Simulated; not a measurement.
**Molecular dynamics of BN₂H₅O (part 1 of 5)**

BN₂H₅O, computed with RHF/def2-SVP.

It belongs to a series of runs on one base structure; here: dynamics from the last frame of an earlier run.

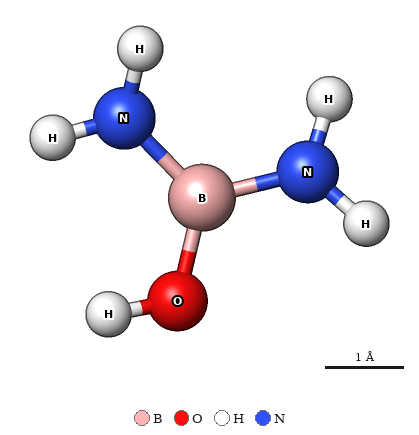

The input geometry (ball-and-stick view, seen on its broad side). Bond lengths as drawn: B–N 1.41 to 1.43 Å, B–O 1.37 Å, H–N 0.96 to 1.01 Å and H–O 0.95 Å.

The input:
```yaml
crystal:
  periodic: [false, false, false]
  atoms:
    - { symbol: B, position_ang: [-0.020744, -0.02209, -0.052635] }
    - { symbol: O, position_ang: [0.012791, 0.015308, 1.315518] }
    - { symbol: H, position_ang: [-0.845144, 0.155257, 1.696045] }
    - { symbol: "N", position_ang: [1.207447, 0.114437, -0.721717] }
    - { symbol: H, position_ang: [1.287591, -0.14322, -1.688948] }
    - { symbol: H, position_ang: [2.069435, 0.404958, -0.278999] }
    - { symbol: "N", position_ang: [-1.240814, -0.198978, -0.786847] }
    - { symbol: H, position_ang: [-2.080485, -0.220985, -0.312344] }
    - { symbol: H, position_ang: [-1.338699, 0.121837, -1.722722] }
basis:
  gaussian: { orbitals: def2-SVP }
hamiltonian:
  xc: hf
md:
  timestep: 0.25
  n_steps: 150
  ensemble: nvt_langevin
  temperature: 1500.0
  initial_velocities: maxwell_boltzmann
  seed: 233553
  friction: 0.02
```

Run as:
```bash
dft run input.yaml --threads 1 --pin off --max-ram 2048MiB --backend cpu --events-out ev --progress --plain --runs-dir out
```

Log:
```
Engine: dft, aarch64-unknown-linux-gnu
Functional definition: HF
  exchange = exact_x
  correlation = 0
899 factors; integrals over basis functions are off by at most 4.5e-4 eV
mean field evaluation 1: about -5746.4992 eV, gradient 4.6e1 eV
mean field evaluation 2: about -5746.5011 eV, gradient 4.6e1 eV
mean field evaluation 4: about -5750.7753 eV, gradient 2.9e0 eV
mean field evaluation 8: about -5750.8019 eV, gradient 9.9e-5 eV
mean field -5750.80193073 eV, -211.3380729206 hartree, gradient 1.3e-5 eV, S^2 0.000000; 0 other end points of the search recorded, 0 dependent functions left out
the calculation of the forces begins
reference -5750.80193073 eV, -211.3380729206 hartree; 16, 16 occupied and 65, 65 virtual orbitals, 899 factors
md step     0: t =     0.00 fs  T =  1333.3 K  F+E_penalty+E_count = -5750.80193073 eV  E_kin = 1.551120 eV  (27 SCF iters)
these checks for a lower state are left out or cut short: starts, cluster_reference, orbital_swaps, neighbouring_geometries, increment
899 factors; integrals over basis functions are off by at most 4.6e-4 eV
mean field evaluation 16: about -5750.7686 eV, gradient 3.6e-5 eV
mean field -5750.76855351 eV, -211.3368463305 hartree, gradient 3.6e-5 eV, S^2 0.000000; 0 other end points of the search recorded, 0 dependent functions left out
the calculation of the forces begins
reference -5750.76855351 eV, -211.3368463305 hartree; 16, 16 occupied and 65, 65 virtual orbitals, 899 factors
md step     1: t =     0.25 fs  T =  1354.8 K  F+E_penalty+E_count = -5750.76855351 eV  E_kin = 1.576114 eV  (22 SCF iters)
[... from here on the SCF iterations and repeated set-up lines of each step are left out, up to the last step ...]
md step     2: t =     0.50 fs  T =  1259.8 K  F+E_penalty+E_count = -5750.70517695 eV  E_kin = 1.465525 eV  (22 SCF iters)
md step     3: t =     0.75 fs  T =  1203.4 K  F+E_penalty+E_count = -5750.61957487 eV  E_kin = 1.399938 eV  (22 SCF iters)
md step     4: t =     1.00 fs  T =  1059.8 K  F+E_penalty+E_count = -5750.52329127 eV  E_kin = 1.232901 eV  (22 SCF iters)
md step     5: t =     1.25 fs  T =   979.9 K  F+E_penalty+E_count = -5750.43251645 eV  E_kin = 1.139903 eV  (24 SCF iters)
md step     6: t =     1.50 fs  T =   992.9 K  F+E_penalty+E_count = -5750.35721307 eV  E_kin = 1.155123 eV  (24 SCF iters)
md step     7: t =     1.75 fs  T =   972.4 K  F+E_penalty+E_count = -5750.30135534 eV  E_kin = 1.131216 eV  (24 SCF iters)
md step     8: t =     2.00 fs  T =   971.6 K  F+E_penalty+E_count = -5750.27877261 eV  E_kin = 1.130290 eV  (23 SCF iters)
md step     9: t =     2.25 fs  T =   933.1 K  F+E_penalty+E_count = -5750.29360621 eV  E_kin = 1.085563 eV  (23 SCF iters)
md step    10: t =     2.50 fs  T =  1062.8 K  F+E_penalty+E_count = -5750.32443048 eV  E_kin = 1.236399 eV  (23 SCF iters)
md step    11: t =     2.75 fs  T =  1218.9 K  F+E_penalty+E_count = -5750.36234465 eV  E_kin = 1.417979 eV  (24 SCF iters)
md step    12: t =     3.00 fs  T =  1284.1 K  F+E_penalty+E_count = -5750.40776775 eV  E_kin = 1.493858 eV  (23 SCF iters)
md step    13: t =     3.25 fs  T =  1285.9 K  F+E_penalty+E_count = -5750.44516993 eV  E_kin = 1.495919 eV  (24 SCF iters)
md step    14: t =     3.50 fs  T =  1244.7 K  F+E_penalty+E_count = -5750.46481576 eV  E_kin = 1.448050 eV  (23 SCF iters)
md step    15: t =     3.75 fs  T =  1193.5 K  F+E_penalty+E_count = -5750.46776000 eV  E_kin = 1.388468 eV  (22 SCF iters)
md step    16: t =     4.00 fs  T =  1118.9 K  F+E_penalty+E_count = -5750.45227819 eV  E_kin = 1.301616 eV  (23 SCF iters)
md step    17: t =     4.25 fs  T =  1071.0 K  F+E_penalty+E_count = -5750.42162260 eV  E_kin = 1.245887 eV  (23 SCF iters)
md step    18: t =     4.50 fs  T =   996.4 K  F+E_penalty+E_count = -5750.38429156 eV  E_kin = 1.159137 eV  (23 SCF iters)
md step    19: t =     4.75 fs  T =   992.9 K  F+E_penalty+E_count = -5750.34269346 eV  E_kin = 1.155060 eV  (24 SCF iters)
md step    20: t =     5.00 fs  T =   932.7 K  F+E_penalty+E_count = -5750.29691887 eV  E_kin = 1.085052 eV  (24 SCF iters)
md step    21: t =     5.25 fs  T =   933.7 K  F+E_penalty+E_count = -5750.25152639 eV  E_kin = 1.086224 eV  (23 SCF iters)
md step    22: t =     5.50 fs  T =   875.9 K  F+E_penalty+E_count = -5750.20763155 eV  E_kin = 1.018952 eV  (23 SCF iters)
md step    23: t =     5.75 fs  T =   847.1 K  F+E_penalty+E_count = -5750.16684563 eV  E_kin = 0.985492 eV  (29 SCF iters)
md step    24: t =     6.00 fs  T =   839.7 K  F+E_penalty+E_count = -5750.13898465 eV  E_kin = 0.976883 eV  (23 SCF iters)
md step    25: t =     6.25 fs  T =   813.6 K  F+E_penalty+E_count = -5750.12970060 eV  E_kin = 0.946450 eV  (24 SCF iters)
md step    26: t =     6.50 fs  T =   796.3 K  F+E_penalty+E_count = -5750.13452092 eV  E_kin = 0.926378 eV  (23 SCF iters)
md step    27: t =     6.75 fs  T =   759.1 K  F+E_penalty+E_count = -5750.15576262 eV  E_kin = 0.883142 eV  (23 SCF iters)
md step    28: t =     7.00 fs  T =   814.8 K  F+E_penalty+E_count = -5750.19617303 eV  E_kin = 0.947923 eV  (24 SCF iters)
md step    29: t =     7.25 fs  T =   926.1 K  F+E_penalty+E_count = -5750.25229441 eV  E_kin = 1.077313 eV  (23 SCF iters)
md step    30: t =     7.50 fs  T =  1016.6 K  F+E_penalty+E_count = -5750.32116085 eV  E_kin = 1.182640 eV  (23 SCF iters)
md step    31: t =     7.75 fs  T =  1128.8 K  F+E_penalty+E_count = -5750.39564867 eV  E_kin = 1.313120 eV  (24 SCF iters)
md step    32: t =     8.00 fs  T =  1277.7 K  F+E_penalty+E_count = -5750.46974513 eV  E_kin = 1.486406 eV  (22 SCF iters)
md step    33: t =     8.25 fs  T =  1262.0 K  F+E_penalty+E_count = -5750.53047689 eV  E_kin = 1.468129 eV  (23 SCF iters)
md step    34: t =     8.50 fs  T =  1233.8 K  F+E_penalty+E_count = -5750.56701372 eV  E_kin = 1.435340 eV  (22 SCF iters)
md step    35: t =     8.75 fs  T =  1223.8 K  F+E_penalty+E_count = -5750.57844414 eV  E_kin = 1.423676 eV  (22 SCF iters)
md step    36: t =     9.00 fs  T =  1255.3 K  F+E_penalty+E_count = -5750.56834151 eV  E_kin = 1.460319 eV  (23 SCF iters)
md step    37: t =     9.25 fs  T =  1232.3 K  F+E_penalty+E_count = -5750.54138724 eV  E_kin = 1.433618 eV  (23 SCF iters)
md step    38: t =     9.50 fs  T =  1231.4 K  F+E_penalty+E_count = -5750.50106314 eV  E_kin = 1.432589 eV  (23 SCF iters)
md step    39: t =     9.75 fs  T =  1107.0 K  F+E_penalty+E_count = -5750.45603879 eV  E_kin = 1.287864 eV  (23 SCF iters)
md step    40: t =    10.00 fs  T =  1111.3 K  F+E_penalty+E_count = -5750.41854068 eV  E_kin = 1.292872 eV  (23 SCF iters)
md step    41: t =    10.25 fs  T =  1102.5 K  F+E_penalty+E_count = -5750.38904013 eV  E_kin = 1.282640 eV  (23 SCF iters)
md step    42: t =    10.50 fs  T =  1040.8 K  F+E_penalty+E_count = -5750.36578401 eV  E_kin = 1.210846 eV  (23 SCF iters)
md step    43: t =    10.75 fs  T =  1089.4 K  F+E_penalty+E_count = -5750.35325835 eV  E_kin = 1.267321 eV  (23 SCF iters)
md step    44: t =    11.00 fs  T =   956.4 K  F+E_penalty+E_count = -5750.35091829 eV  E_kin = 1.112639 eV  (23 SCF iters)
md step    45: t =    11.25 fs  T =   947.7 K  F+E_penalty+E_count = -5750.35474616 eV  E_kin = 1.102441 eV  (23 SCF iters)
md step    46: t =    11.50 fs  T =  1005.3 K  F+E_penalty+E_count = -5750.35935408 eV  E_kin = 1.169530 eV  (23 SCF iters)
md step    47: t =    11.75 fs  T =  1000.6 K  F+E_penalty+E_count = -5750.36048054 eV  E_kin = 1.164069 eV  (23 SCF iters)
md step    48: t =    12.00 fs  T =   974.0 K  F+E_penalty+E_count = -5750.36208886 eV  E_kin = 1.133143 eV  (23 SCF iters)
md step    49: t =    12.25 fs  T =  1058.3 K  F+E_penalty+E_count = -5750.36330270 eV  E_kin = 1.231149 eV  (28 SCF iters)
md step    50: t =    12.50 fs  T =   978.5 K  F+E_penalty+E_count = -5750.35777618 eV  E_kin = 1.138328 eV  (23 SCF iters)
md step    51: t =    12.75 fs  T =   952.9 K  F+E_penalty+E_count = -5750.34728623 eV  E_kin = 1.108532 eV  (23 SCF iters)
md step    52: t =    13.00 fs  T =   948.3 K  F+E_penalty+E_count = -5750.32843372 eV  E_kin = 1.103223 eV  (24 SCF iters)
md step    53: t =    13.25 fs  T =   974.8 K  F+E_penalty+E_count = -5750.29574402 eV  E_kin = 1.134014 eV  (24 SCF iters)
md step    54: t =    13.50 fs  T =   918.5 K  F+E_penalty+E_count = -5750.24923931 eV  E_kin = 1.068534 eV  (24 SCF iters)
md step    55: t =    13.75 fs  T =   830.4 K  F+E_penalty+E_count = -5750.18969508 eV  E_kin = 0.966060 eV  (23 SCF iters)
md step    56: t =    14.00 fs  T =   736.7 K  F+E_penalty+E_count = -5750.12223693 eV  E_kin = 0.857066 eV  (24 SCF iters)
md step    57: t =    14.25 fs  T =   685.6 K  F+E_penalty+E_count = -5750.05829379 eV  E_kin = 0.797633 eV  (24 SCF iters)
md step    58: t =    14.50 fs  T =   648.6 K  F+E_penalty+E_count = -5750.01037169 eV  E_kin = 0.754502 eV  (24 SCF iters)
md step    59: t =    14.75 fs  T =   657.9 K  F+E_penalty+E_count = -5749.98517958 eV  E_kin = 0.765324 eV  (24 SCF iters)
md step    60: t =    15.00 fs  T =   674.2 K  F+E_penalty+E_count = -5749.98694856 eV  E_kin = 0.784342 eV  (23 SCF iters)
md step    61: t =    15.25 fs  T =   782.7 K  F+E_penalty+E_count = -5750.02087128 eV  E_kin = 0.910573 eV  (23 SCF iters)
md step    62: t =    15.50 fs  T =   857.8 K  F+E_penalty+E_count = -5750.07510519 eV  E_kin = 0.997962 eV  (23 SCF iters)
md step    63: t =    15.75 fs  T =   990.5 K  F+E_penalty+E_count = -5750.13949274 eV  E_kin = 1.152237 eV  (24 SCF iters)
md step    64: t =    16.00 fs  T =  1022.9 K  F+E_penalty+E_count = -5750.20807296 eV  E_kin = 1.189966 eV  (23 SCF iters)
md step    65: t =    16.25 fs  T =  1043.9 K  F+E_penalty+E_count = -5750.26864927 eV  E_kin = 1.214357 eV  (23 SCF iters)
md step    66: t =    16.50 fs  T =  1031.4 K  F+E_penalty+E_count = -5750.31308541 eV  E_kin = 1.199859 eV  (24 SCF iters)
md step    67: t =    16.75 fs  T =  1062.3 K  F+E_penalty+E_count = -5750.34076773 eV  E_kin = 1.235862 eV  (23 SCF iters)
md step    68: t =    17.00 fs  T =  1054.6 K  F+E_penalty+E_count = -5750.35069150 eV  E_kin = 1.226910 eV  (23 SCF iters)
md step    69: t =    17.25 fs  T =  1055.8 K  F+E_penalty+E_count = -5750.34405277 eV  E_kin = 1.228264 eV  (23 SCF iters)
md step    70: t =    17.50 fs  T =  1060.5 K  F+E_penalty+E_count = -5750.32277290 eV  E_kin = 1.233771 eV  (23 SCF iters)
md step    71: t =    17.75 fs  T =   987.3 K  F+E_penalty+E_count = -5750.29108481 eV  E_kin = 1.148618 eV  (23 SCF iters)
md step    72: t =    18.00 fs  T =  1012.7 K  F+E_penalty+E_count = -5750.24671807 eV  E_kin = 1.178107 eV  (23 SCF iters)
md step    73: t =    18.25 fs  T =   905.0 K  F+E_penalty+E_count = -5750.19379217 eV  E_kin = 1.052767 eV  (28 SCF iters)
md step    74: t =    18.50 fs  T =   953.7 K  F+E_penalty+E_count = -5750.14293721 eV  E_kin = 1.109492 eV  (23 SCF iters)
md step    75: t =    18.75 fs  T =   938.1 K  F+E_penalty+E_count = -5750.09865806 eV  E_kin = 1.091286 eV  (23 SCF iters)
md step    76: t =    19.00 fs  T =   934.8 K  F+E_penalty+E_count = -5750.07186881 eV  E_kin = 1.087528 eV  (24 SCF iters)
md step    77: t =    19.25 fs  T =   906.2 K  F+E_penalty+E_count = -5750.06396073 eV  E_kin = 1.054161 eV  (23 SCF iters)
md step    78: t =    19.50 fs  T =   990.9 K  F+E_penalty+E_count = -5750.07399320 eV  E_kin = 1.152804 eV  (23 SCF iters)
md step    79: t =    19.75 fs  T =  1032.7 K  F+E_penalty+E_count = -5750.09620338 eV  E_kin = 1.201370 eV  (24 SCF iters)
md step    80: t =    20.00 fs  T =  1050.7 K  F+E_penalty+E_count = -5750.12392533 eV  E_kin = 1.222312 eV  (24 SCF iters)
md step    81: t =    20.25 fs  T =  1029.1 K  F+E_penalty+E_count = -5750.15256002 eV  E_kin = 1.197199 eV  (24 SCF iters)
md step    82: t =    20.50 fs  T =   991.5 K  F+E_penalty+E_count = -5750.18361667 eV  E_kin = 1.153422 eV  (24 SCF iters)
md step    83: t =    20.75 fs  T =  1071.1 K  F+E_penalty+E_count = -5750.22316665 eV  E_kin = 1.246008 eV  (23 SCF iters)
md step    84: t =    21.00 fs  T =  1097.3 K  F+E_penalty+E_count = -5750.26244369 eV  E_kin = 1.276579 eV  (23 SCF iters)
md step    85: t =    21.25 fs  T =  1087.4 K  F+E_penalty+E_count = -5750.28568844 eV  E_kin = 1.265033 eV  (24 SCF iters)
md step    86: t =    21.50 fs  T =  1083.0 K  F+E_penalty+E_count = -5750.29277457 eV  E_kin = 1.259935 eV  (24 SCF iters)
md step    87: t =    21.75 fs  T =  1073.0 K  F+E_penalty+E_count = -5750.28393793 eV  E_kin = 1.248244 eV  (23 SCF iters)
md step    88: t =    22.00 fs  T =  1058.0 K  F+E_penalty+E_count = -5750.25652376 eV  E_kin = 1.230856 eV  (24 SCF iters)
md step    89: t =    22.25 fs  T =   938.7 K  F+E_penalty+E_count = -5750.21670581 eV  E_kin = 1.091972 eV  (23 SCF iters)
md step    90: t =    22.50 fs  T =   921.4 K  F+E_penalty+E_count = -5750.17433829 eV  E_kin = 1.071957 eV  (23 SCF iters)
md step    91: t =    22.75 fs  T =   958.2 K  F+E_penalty+E_count = -5750.13204591 eV  E_kin = 1.114763 eV  (23 SCF iters)
md step    92: t =    23.00 fs  T =   884.1 K  F+E_penalty+E_count = -5750.09532516 eV  E_kin = 1.028554 eV  (23 SCF iters)
md step    93: t =    23.25 fs  T =   854.3 K  F+E_penalty+E_count = -5750.06687746 eV  E_kin = 0.993836 eV  (23 SCF iters)
md step    94: t =    23.50 fs  T =   873.4 K  F+E_penalty+E_count = -5750.04389490 eV  E_kin = 1.016038 eV  (23 SCF iters)
md step    95: t =    23.75 fs  T =   874.6 K  F+E_penalty+E_count = -5750.03593715 eV  E_kin = 1.017489 eV  (23 SCF iters)
md step    96: t =    24.00 fs  T =   946.1 K  F+E_penalty+E_count = -5750.04614277 eV  E_kin = 1.100613 eV  (24 SCF iters)
md step    97: t =    24.25 fs  T =   973.4 K  F+E_penalty+E_count = -5750.07014176 eV  E_kin = 1.132406 eV  (28 SCF iters)
md step    98: t =    24.50 fs  T =  1011.1 K  F+E_penalty+E_count = -5750.11068162 eV  E_kin = 1.176273 eV  (23 SCF iters)
md step    99: t =    24.75 fs  T =  1047.0 K  F+E_penalty+E_count = -5750.16479560 eV  E_kin = 1.217986 eV  (23 SCF iters)
md step   100: t =    25.00 fs  T =  1129.3 K  F+E_penalty+E_count = -5750.21830784 eV  E_kin = 1.313812 eV  (23 SCF iters)
md step   101: t =    25.25 fs  T =  1280.9 K  F+E_penalty+E_count = -5750.25724661 eV  E_kin = 1.490072 eV  (22 SCF iters)
md step   102: t =    25.50 fs  T =  1196.0 K  F+E_penalty+E_count = -5750.27430541 eV  E_kin = 1.391367 eV  (22 SCF iters)
md step   103: t =    25.75 fs  T =  1143.3 K  F+E_penalty+E_count = -5750.27434089 eV  E_kin = 1.329989 eV  (23 SCF iters)
md step   104: t =    26.00 fs  T =  1143.5 K  F+E_penalty+E_count = -5750.26698333 eV  E_kin = 1.330246 eV  (23 SCF iters)
md step   105: t =    26.25 fs  T =  1100.6 K  F+E_penalty+E_count = -5750.25308656 eV  E_kin = 1.280405 eV  (23 SCF iters)
md step   106: t =    26.50 fs  T =  1121.8 K  F+E_penalty+E_count = -5750.23254198 eV  E_kin = 1.305008 eV  (22 SCF iters)
md step   107: t =    26.75 fs  T =  1041.9 K  F+E_penalty+E_count = -5750.20350246 eV  E_kin = 1.212083 eV  (23 SCF iters)
md step   108: t =    27.00 fs  T =  1007.2 K  F+E_penalty+E_count = -5750.16856393 eV  E_kin = 1.171678 eV  (23 SCF iters)
md step   109: t =    27.25 fs  T =   984.2 K  F+E_penalty+E_count = -5750.13502232 eV  E_kin = 1.144907 eV  (23 SCF iters)
md step   110: t =    27.50 fs  T =   985.4 K  F+E_penalty+E_count = -5750.10489323 eV  E_kin = 1.146384 eV  (23 SCF iters)
md step   111: t =    27.75 fs  T =   934.7 K  F+E_penalty+E_count = -5750.07304955 eV  E_kin = 1.087320 eV  (24 SCF iters)
md step   112: t =    28.00 fs  T =   928.1 K  F+E_penalty+E_count = -5750.04236580 eV  E_kin = 1.079683 eV  (23 SCF iters)
md step   113: t =    28.25 fs  T =   895.6 K  F+E_penalty+E_count = -5750.01929932 eV  E_kin = 1.041884 eV  (23 SCF iters)
md step   114: t =    28.50 fs  T =   833.8 K  F+E_penalty+E_count = -5750.00455925 eV  E_kin = 0.969992 eV  (24 SCF iters)
md step   115: t =    28.75 fs  T =   915.0 K  F+E_penalty+E_count = -5749.99826190 eV  E_kin = 1.064502 eV  (23 SCF iters)
md step   116: t =    29.00 fs  T =   974.2 K  F+E_penalty+E_count = -5750.00043399 eV  E_kin = 1.133344 eV  (23 SCF iters)
md step   117: t =    29.25 fs  T =  1003.4 K  F+E_penalty+E_count = -5750.00848171 eV  E_kin = 1.167299 eV  (24 SCF iters)
md step   118: t =    29.50 fs  T =  1028.2 K  F+E_penalty+E_count = -5750.01662680 eV  E_kin = 1.196109 eV  (24 SCF iters)
md step   119: t =    29.75 fs  T =   983.9 K  F+E_penalty+E_count = -5750.01860994 eV  E_kin = 1.144600 eV  (24 SCF iters)
md step   120: t =    30.00 fs  T =   952.5 K  F+E_penalty+E_count = -5750.02323969 eV  E_kin = 1.108114 eV  (24 SCF iters)
md step   121: t =    30.25 fs  T =   928.0 K  F+E_penalty+E_count = -5750.03386879 eV  E_kin = 1.079565 eV  (23 SCF iters)
md step   122: t =    30.50 fs  T =   916.4 K  F+E_penalty+E_count = -5750.04408335 eV  E_kin = 1.066061 eV  (30 SCF iters)
md step   123: t =    30.75 fs  T =   847.0 K  F+E_penalty+E_count = -5750.05243657 eV  E_kin = 0.985400 eV  (24 SCF iters)
md step   124: t =    31.00 fs  T =   851.4 K  F+E_penalty+E_count = -5750.05667312 eV  E_kin = 0.990428 eV  (24 SCF iters)
md step   125: t =    31.25 fs  T =   838.4 K  F+E_penalty+E_count = -5750.05632465 eV  E_kin = 0.975355 eV  (23 SCF iters)
md step   126: t =    31.50 fs  T =   817.8 K  F+E_penalty+E_count = -5750.04840311 eV  E_kin = 0.951398 eV  (23 SCF iters)
md step   127: t =    31.75 fs  T =   841.2 K  F+E_penalty+E_count = -5750.03484270 eV  E_kin = 0.978544 eV  (23 SCF iters)
md step   128: t =    32.00 fs  T =   854.6 K  F+E_penalty+E_count = -5750.01719876 eV  E_kin = 0.994174 eV  (23 SCF iters)
md step   129: t =    32.25 fs  T =   835.4 K  F+E_penalty+E_count = -5749.99487327 eV  E_kin = 0.971865 eV  (23 SCF iters)
md step   130: t =    32.50 fs  T =   861.6 K  F+E_penalty+E_count = -5749.97426445 eV  E_kin = 1.002330 eV  (23 SCF iters)
md step   131: t =    32.75 fs  T =   922.8 K  F+E_penalty+E_count = -5749.95430943 eV  E_kin = 1.073497 eV  (23 SCF iters)
md step   132: t =    33.00 fs  T =   877.4 K  F+E_penalty+E_count = -5749.93815170 eV  E_kin = 1.020750 eV  (23 SCF iters)
md step   133: t =    33.25 fs  T =   950.3 K  F+E_penalty+E_count = -5749.93738324 eV  E_kin = 1.105572 eV  (23 SCF iters)
md step   134: t =    33.50 fs  T =   999.2 K  F+E_penalty+E_count = -5749.95309566 eV  E_kin = 1.162441 eV  (23 SCF iters)
md step   135: t =    33.75 fs  T =  1067.5 K  F+E_penalty+E_count = -5749.98536714 eV  E_kin = 1.241886 eV  (23 SCF iters)
md step   136: t =    34.00 fs  T =  1007.7 K  F+E_penalty+E_count = -5750.02933853 eV  E_kin = 1.172313 eV  (23 SCF iters)
md step   137: t =    34.25 fs  T =  1039.8 K  F+E_penalty+E_count = -5750.08221654 eV  E_kin = 1.209616 eV  (23 SCF iters)
md step   138: t =    34.50 fs  T =  1075.9 K  F+E_penalty+E_count = -5750.14451286 eV  E_kin = 1.251650 eV  (23 SCF iters)
md step   139: t =    34.75 fs  T =  1115.1 K  F+E_penalty+E_count = -5750.20411208 eV  E_kin = 1.297198 eV  (23 SCF iters)
md step   140: t =    35.00 fs  T =  1188.8 K  F+E_penalty+E_count = -5750.25302771 eV  E_kin = 1.383009 eV  (23 SCF iters)
md step   141: t =    35.25 fs  T =  1278.9 K  F+E_penalty+E_count = -5750.28958594 eV  E_kin = 1.487820 eV  (22 SCF iters)
md step   142: t =    35.50 fs  T =  1166.8 K  F+E_penalty+E_count = -5750.31191266 eV  E_kin = 1.357422 eV  (22 SCF iters)
md step   143: t =    35.75 fs  T =  1139.8 K  F+E_penalty+E_count = -5750.32300752 eV  E_kin = 1.325976 eV  (23 SCF iters)
md step   144: t =    36.00 fs  T =  1217.0 K  F+E_penalty+E_count = -5750.32710949 eV  E_kin = 1.415822 eV  (23 SCF iters)
md step   145: t =    36.25 fs  T =  1274.9 K  F+E_penalty+E_count = -5750.32958744 eV  E_kin = 1.483114 eV  (23 SCF iters)
md step   146: t =    36.50 fs  T =  1229.4 K  F+E_penalty+E_count = -5750.33186204 eV  E_kin = 1.430162 eV  (23 SCF iters)
md step   147: t =    36.75 fs  T =  1192.7 K  F+E_penalty+E_count = -5750.33639192 eV  E_kin = 1.387557 eV  (23 SCF iters)
md step   148: t =    37.00 fs  T =  1196.7 K  F+E_penalty+E_count = -5750.34623026 eV  E_kin = 1.392169 eV  (23 SCF iters)
md step   149: t =    37.25 fs  T =  1237.3 K  F+E_penalty+E_count = -5750.35525857 eV  E_kin = 1.439353 eV  (28 SCF iters)
these checks for a lower state are left out or cut short: starts, cluster_reference, orbital_swaps, neighbouring_geometries, increment
899 factors; integrals over basis functions are off by at most 4.4e-4 eV
mean field -5750.35564650 eV, -211.3216722778 hartree, gradient 3.8e-5 eV, S^2 0.000000; 0 other end points of the search recorded, 0 dependent functions left out
the calculation of the forces begins
reference -5750.35564650 eV, -211.3216722778 hartree; 16, 16 occupied and 65, 65 virtual orbitals, 899 factors
899 factors; integrals over basis functions are off by at most 4.4e-4 eV
mean field -5750.35564650 eV, -211.3216722778 hartree, gradient 3.8e-5 eV, S^2 0.000000; 1 other end points of the search recorded, 0 dependent functions left out
the calculation of the forces begins
reference -5750.35564650 eV, -211.3216722778 hartree; 16, 16 occupied and 65, 65 virtual orbitals, 899 factors
md step   150: t =    37.50 fs  T =  1216.7 K  F+E_penalty+E_count = -5750.35564650 eV  E_kin = 1.415387 eV  (28 SCF iters)
```

Timing: the run behind this (9 atoms in its input) needed 2.8 min of wall time on one thread of Arm Neoverse V1, with a peak memory of 0.13 GiB. The host was shared with other jobs. The program was a development build.
